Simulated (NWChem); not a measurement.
# the pair CH3ClSi···SiCl2: a chain of runs

We compute a single-point energy (singlet CH3Cl3Si2, wB97X-D3/6-31G*), then a single-point energy (singlet CH3ClSi, wB97X-D3/6-31G*), then a single-point energy (singlet SiCl2, wB97X-D3/6-31G*), then the energy (singlet CH3ClSi, wB97X-D3/6-31G*), then a single-point energy (singlet SiCl2, wB97X-D3/6-31G*) of CH3Cl3Si2 and its partners. 

The results are computed with NWChem 7.3.0.

**1. The system as given**

CH3Cl3Si2: 9 atoms, total charge 0, spin state singlet. The two molecules were placed rigidly side by side, at 0.9 times their contact distance; the pair isn't optimised.

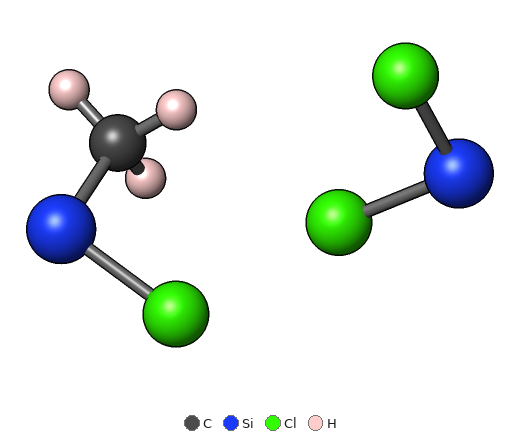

Viewed from a chosen angle; carbon dark grey, silicon blue, chlorine green, hydrogen pink.

**2. The energy at wB97X-D3/6-31G(d) (spherical functions) (run 1)**

run.nw reads:

```
start run
memory stack 880 mb heap 220 mb global 1100 mb

geometry units bohr noautosym nocenter noautoz
  C  -0.80861381  0.73109724 -0.32011961
  Si  0.41800742 -1.19321087  2.42036122
  Cl  3.49731614 -2.87846863  0.59753140
  H   0.65535702  2.03425238 -0.98964957
  H  -2.48631266  1.81523312  0.20371248
  H  -1.27575411 -0.50894104 -1.91183592
  Cl  3.37285878 -0.68604617 -4.99944054
  Si  6.32797470  1.42513696 -6.48935731
  Cl  6.49353360  4.41424905 -3.94996224
end

basis spherical bse
  * library 6-31G*
end

dft
  xc wb97x-d3
  grid fine
  convergence energy 1e-08
  iterations 100
  mulliken
  print low
end

task dft
```

Launch:

```sh
nwchem run.nw > run.out
```

The program printed:

```text
[...]
 d= 0,ls=0.0,diis     1  -1999.3465480181 -2.53D+03  9.86D-03  5.90D-01    12.8
[...]
 d= 0,ls=0.0,diis    10  -1999.4316296723 -3.52D-09  3.56D-07  4.47D-10   126.1
         Total DFT energy =    -1999.431629672262
      One electron energy =    -3817.591591614845
           Coulomb energy =     1422.183419132158
    Exchange-Corr. energy =     -133.155093941089
 Nuclear repulsion energy =      529.135075481364
    Dispersion correction =       -0.003438729850
[...]
      Total Density - Mulliken Population Analysis
     ---------------------------------------------
    Atom       Charge   Shell Charges
 -----------   ------   -------------------------------------------------------
    1 C    6     6.79   2.00  0.65  2.12  0.71  1.29  0.02
    2 Si  14    13.52   2.00  2.00  5.96  1.21  1.35  0.62  0.26  0.13
    3 Cl  17    17.30   2.00  2.00  5.97  1.38  3.64  0.57  1.72  0.02
    4 H    1     0.78   0.50  0.28
    5 H    1     0.80   0.51  0.29
    6 H    1     0.79   0.51  0.28
    7 Cl  17    17.25   2.00  2.00  5.97  1.39  3.64  0.56  1.68  0.02
    8 Si  14    13.50   2.00  2.00  5.96  1.30  1.28  0.60  0.20  0.16
    9 Cl  17    17.26   2.00  2.00  5.97  1.38  3.65  0.57  1.68  0.02
[...]
```

Run time: 2.1 min. Hardware: 1 thread of AMD EPYC 7R43 (Zen 3), shared host; peak memory 0.12 GiB.

**3. CH3ClSi: a single-point energy at wB97X-D3/6-31G(d) (spherical functions) (run 2)**

job.nw reads:

```
START job
TITLE "CH3ClSi energy"
memory stack 880 mb heap 220 mb global 1100 mb
charge 0

GEOMETRY units au noautosym nocenter noautoz
C  -0.80861381  0.73109724 -0.32011961
Si  0.41800742 -1.19321087  2.42036122
Cl  3.49731614 -2.87846863  0.59753140
H   0.65535702  2.03425238 -0.98964957
H  -2.48631266  1.81523312  0.20371248
H  -1.27575411 -0.50894104 -1.91183592
END

BASIS spherical bse
* library 6-31G*
END

DFT
xc wb97x-d3
grid fine
convergence energy 1e-08
iterations 100
mulliken
print low
END

TASK dft energy
```

Launch:

```sh
nwchem job.nw > job.out
```

The program printed:

```text
[...]
 d= 0,ls=0.0,diis     1   -789.5160994026 -9.18D+02  1.13D-02  2.54D-01     2.9
[...]
 d= 0,ls=0.0,diis     9   -789.5514300329 -6.34D-09  3.35D-06  2.26D-09    24.6
         Total DFT energy =     -789.551430032855
      One electron energy =    -1344.773979908793
           Coulomb energy =      482.775497494479
    Exchange-Corr. energy =      -55.705505544827
 Nuclear repulsion energy =      128.153233337520
    Dispersion correction =       -0.000675411234
[...]
      Total Density - Mulliken Population Analysis
     ---------------------------------------------
    Atom       Charge   Shell Charges
 -----------   ------   -------------------------------------------------------
    1 C    6     6.80   2.00  0.65  2.12  0.71  1.30  0.02
    2 Si  14    13.52   2.00  2.00  5.96  1.21  1.35  0.63  0.25  0.13
    3 Cl  17    17.31   2.00  2.00  5.97  1.38  3.64  0.58  1.72  0.01
    4 H    1     0.79   0.51  0.28
    5 H    1     0.80   0.51  0.29
    6 H    1     0.79   0.51  0.28
[...]
```

Wall time 26 s (1 thread of AMD EPYC 7R43 (Zen 3), shared host); peak memory 0.12 GiB.

**4. SiCl2: the energy at wB97X-D3/6-31G(d) (spherical functions) (run 3)**

a.nw reads:

```
start a
title "Cl2Si"
memory stack 880 mb heap 220 mb global 1100 mb

geometry units au noautosym nocenter noautoz
  Cl   3.37285878  -0.68604617  -4.99944054
  Si   6.32797470   1.42513696  -6.48935731
  Cl   6.49353360   4.41424905  -3.94996224
end

basis spherical bse
  Cl library 6-31G*
  Si library 6-31G*
end

dft
  xc wb97x-d3
  grid fine
  convergence energy 1e-08
  maxiter 100
  mulliken
  print low
end

task dft energy
```

Launch:

```sh
nwchem a.nw > a.out
```

The program printed:

```text
[...]
 d= 0,ls=0.0,diis     1  -1209.8310007825 -1.38D+03  1.63D-02  3.33D-01     3.9
[...]
 d= 0,ls=0.0,diis     8  -1209.8812842609 -4.75D-09  1.98D-06  1.67D-09    18.0
         Total DFT energy =    -1209.881284260922
      One electron energy =    -2008.376246584543
           Coulomb energy =      707.072480292248
    Exchange-Corr. energy =      -77.439228194669
 Nuclear repulsion energy =      168.861865077325
    Dispersion correction =       -0.000154851283
[...]
      Total Density - Mulliken Population Analysis
     ---------------------------------------------
    Atom       Charge   Shell Charges
 -----------   ------   -------------------------------------------------------
    1 Cl  17    17.25   2.00  2.00  5.97  1.39  3.64  0.56  1.67  0.02
    2 Si  14    13.50   2.00  2.00  5.96  1.30  1.28  0.60  0.20  0.16
    3 Cl  17    17.25   2.00  2.00  5.97  1.39  3.64  0.56  1.67  0.02
[...]
```

It took 19 s on 1 thread of AMD EPYC 7R43 (Zen 3), shared host; peak memory 0.12 GiB.

**5. CH3ClSi among ghost functions: a single-point energy at wB97X-D3/6-31G(d) (spherical functions, with ghost functions) (run 4)**

a.nw reads:

```
start a
memory total 2200 mb

geometry units angstrom noautosym nocenter noautoz
   C       -0.427900       0.386880      -0.169400
   Si       0.221200      -0.631420       1.280800
   Cl       1.850700      -1.523220       0.316200
   H        0.346800       1.076480      -0.523700
   H       -1.315700       0.960580       0.107800
   H       -0.675100      -0.269320      -1.011700
   bqCl     1.784840    -0.363040    -2.645590
   bqSi     3.348620     0.754150    -3.434020
   bqCl     3.436230     2.335920    -2.090230
end

basis spherical bse
   C library 6-31G*
   Si library 6-31G*
   Cl library 6-31G*
   H library 6-31G*
   bqCl library Cl 6-31G*
   bqSi library Si 6-31G*
end

dft
   xc wb97x-d3
   grid fine
   convergence energy 1e-08
   maxiter 100
   mulliken
   print low
end

task dft energy
```

Launch:

```sh
nwchem a.nw > a.out
```

The program printed:

```text
[...]
 d= 0,ls=0.0,diis     1   -789.5165372568 -9.18D+02  5.74D-03  2.55D-01    15.9
[...]
 d= 0,ls=0.0,diis     9   -789.5519225910 -6.53D-09  1.71D-06  2.21D-09   158.8
         Total DFT energy =     -789.551922590979
      One electron energy =    -1344.751165187812
           Coulomb energy =      482.749788229424
    Exchange-Corr. energy =      -55.703112820558
 Nuclear repulsion energy =      128.153242599150
    Dispersion correction =       -0.000675411183
[...]
      Total Density - Mulliken Population Analysis
     ---------------------------------------------
    Atom       Charge   Shell Charges
 -----------   ------   -------------------------------------------------------
    1 C    6     6.80   2.00  0.65  2.12  0.71  1.30  0.02
    2 Si  14    13.52   2.00  2.00  5.96  1.21  1.35  0.62  0.25  0.13
    3 Cl  17    17.30   2.00  2.00  5.97  1.38  3.65  0.57  1.72  0.01
    4 H    1     0.78   0.51  0.28
    5 H    1     0.80   0.51  0.29
    6 H    1     0.78   0.51  0.28
    7 X    0     0.00  -0.00 -0.00 -0.00 -0.00  0.00  0.00  0.00 -0.00
    8 X    0     0.00  -0.00 -0.00  0.00 -0.00 -0.00  0.00  0.00  0.00
    9 X    0     0.00  -0.00 -0.00  0.00 -0.00 -0.00 -0.00  0.00  0.00
[...]
```

Wall time 2.7 min (1 thread of AMD EPYC 7R43 (Zen 3), shared host); peak memory 0.13 GiB.

**6. SiCl2 among ghost functions: the energy at wB97X-D3/6-31G(d) (spherical functions, with ghost functions) (run 5)**

cl2si.nw reads:

```
start cl2si
title "Cl2Si energy"
memory 2200 mb

geometry units angstroms noautosym nocenter noautoz
  Cl    1.784840   -0.363040   -2.645590
  Si    3.348620    0.754150   -3.434020
  Cl    3.436230    2.335920   -2.090230
  bqC     -0.427900     0.386880    -0.169400
  bqSi     0.221200    -0.631420     1.280800
  bqCl     1.850700    -1.523220     0.316200
  bqH      0.346800     1.076480    -0.523700
  bqH     -1.315700     0.960580     0.107800
  bqH     -0.675100    -0.269320    -1.011700
end

basis spherical bse
  Cl library 6-31G*
  Si library 6-31G*
  bqC library C 6-31G*
  bqSi library Si 6-31G*
  bqCl library Cl 6-31G*
  bqH library H 6-31G*
end

dft
  xc wb97x-d3
  grid fine
  convergence energy 1e-08
  iterations 100
  mulliken
  noprint "final vectors analysis"
end

task dft
```

Launch:

```sh
nwchem cl2si.nw > cl2si.out
```

The program printed:

```text
[...]
          Wavefunction type:  closed shell.
          No. of atoms     :     9
          No. of electrons :    48
[...]
          Charge           :     0
          Spin multiplicity:     1
[...]
          AO basis - number of functions:   110
[...]
              XC Information
              --------------
                    wb97x-d3  Method XC Functional
                     Hartree-Fock (Exact) Exchange  1.000
                      wb97x-d3 Exchange Functional  1.000
                   wb97x-d3 Correlation Functional  1.000
[...]
 d= 0,ls=0.0,diis     1  -1209.8313465930 -1.38D+03  7.98D-03  3.35D-01    12.6
[...]
 d= 0,ls=0.0,diis     8  -1209.8817210284 -4.91D-09  9.88D-07  1.76D-09    84.9
         Total DFT energy =    -1209.881721028362
      One electron energy =    -2008.356046828517
           Coulomb energy =      707.049660657189
    Exchange-Corr. energy =      -77.437057217070
 Nuclear repulsion energy =      168.861877211240
    Dispersion correction =       -0.000154851204
[...]
      Total Density - Mulliken Population Analysis
     ---------------------------------------------
    Atom       Charge   Shell Charges
 -----------   ------   -------------------------------------------------------
    1 Cl  17    17.25   2.00  2.00  5.97  1.39  3.65  0.56  1.67  0.02
    2 Si  14    13.50   2.00  2.00  5.96  1.30  1.28  0.60  0.20  0.16
    3 Cl  17    17.25   2.00  2.00  5.97  1.39  3.64  0.56  1.67  0.02
    4 X    0    -0.00   0.00  0.00  0.00 -0.00 -0.00 -0.00
    5 X    0     0.00  -0.00 -0.00 -0.00 -0.00  0.00  0.00  0.00  0.00
    6 X    0    -0.00   0.00  0.00 -0.00  0.00  0.00 -0.00 -0.00 -0.00
    7 X    0     0.00   0.00  0.00
    8 X    0    -0.00  -0.00 -0.00
    9 X    0     0.00   0.00  0.00
[...]
```

Wall time 86 s (1 thread of AMD EPYC 7R43 (Zen 3), shared host); peak memory 0.12 GiB.

**7. What came out**

| quantity | value |
| --- | --- |
| run 1, wB97X-D3/6-31G*: total energy | -1999.43163 Eh |
| run 1, wB97X-D3/6-31G*: dispersion energy | -9.03 kJ/mol |
| CH3ClSi: total energy | -789.55143 Eh |
| CH3ClSi: dispersion energy | -1.77 kJ/mol |
| SiCl2: total energy | -1209.88128 Eh |
| SiCl2: dispersion energy | -0.41 kJ/mol |
| CH3ClSi among ghost functions: total energy | -789.55192 Eh |
| CH3ClSi among ghost functions: dispersion energy | -1.77 kJ/mol |
| SiCl2 among ghost functions: total energy | -1209.88172 Eh |
| SiCl2 among ghost functions: dipole moment | 1.30 D |
| SiCl2 among ghost functions: dispersion energy | -0.41 kJ/mol |
| interaction energy of the rigid parts CH3ClSi and SiCl2 (parts in their own basis; closest atoms 2.94 Å apart) | 0.030 eV |
| interaction energy of the rigid parts CH3ClSi and SiCl2 (parts in the whole basis, counterpoise; closest atoms 2.94 Å apart) | 0.055 eV |

**Reading.** The interaction energy of the rigid parts CH3ClSi and SiCl2 (parts in their own basis; closest atoms 2.94 Å apart) is 0.03 eV (0.7 kcal/mol): the parts repel at this shape. Without counterpoise this holds the superposition error of the basis. The interaction energy of the rigid parts CH3ClSi and SiCl2 (parts in the whole basis, counterpoise; closest atoms 2.94 Å apart) is 0.05 eV (5.3 kJ/mol): the parts repel at this shape. The basis-set superposition error is 2.4 kJ/mol. Mulliken charges (CH3ClSi) run from -0.80 on C1 to +0.48 on Si2. Mulliken charges (SiCl2) run from -0.25 on Cl1 to +0.50 on Si2; they depend strongly on the basis.
